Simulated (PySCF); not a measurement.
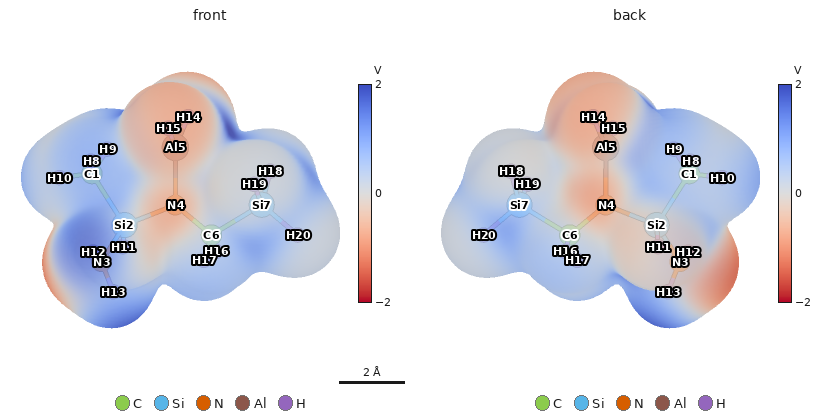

*C₂H₁₃AlN₂Si₂. The molecular electrostatic potential painted on the density surface at 0.002 e/bohr³, seen from the front and from behind; the colour scale runs from red (negative) to blue (positive).*

Geometry: GFN2-xTB.

Level of theory: PBE0/pcSseg-1, SCF density, gas phase, non-relativistic (PySCF).

Input file:

```
{"job": {"kind": "nmr", "xc": "PBE0", "basis": "pcSseg-1"}, "charge": 0, "multiplicity": 1}
C     -2.430977     0.169189     0.739799
Si    -1.302998     0.387724    -0.770353
N     -1.773458    -0.772916    -1.959525
N      0.255741     0.228956    -0.013505
Al     0.133542    -0.021853     1.776871
C      1.456450     0.280405    -0.845981
Si     2.986302    -0.024534     0.230451
H     -2.365963    -0.847163     1.128417
H     -2.102650     0.846459     1.534342
H     -3.471096     0.383209     0.526106
H     -1.457817     1.677769    -1.453609
H     -1.936902    -1.727026    -1.679199
H     -1.326886    -0.754190    -2.861187
H      0.292636     1.166308     2.755073
H      0.051928    -1.453299     2.360299
H      1.518611     1.252509    -1.349488
H      1.386855    -0.467958    -1.645141
H      3.030826     0.996886     1.285804
H      2.867601    -1.351712     0.851367
H      4.183108     0.041915    -0.613580
```

Command:

```sh
OMP_NUM_THREADS=1 python probes_run.py task.json out
```

Question: Describe the electrostatic potential map.

Answer: The most negative region (about −1.3 V, or −30 kcal/mol for a unit charge) lies over N3, the most positive (about +1.7 V, or +39 kcal/mol for a unit charge) over Al5 and H13. N3 is a likely acceptor of a hydrogen bond.

Question: What dipole moment does the calculation give?

Answer: Its dipole moment is 1.80 D.

Cost: the PBE0/pcSseg-1 NMR shielding run behind this (20 atoms in its input) took 55 s on one thread of Arm Neoverse V1, with a peak memory of 0.92 GiB. The host was shared with other jobs, which can slow a run.
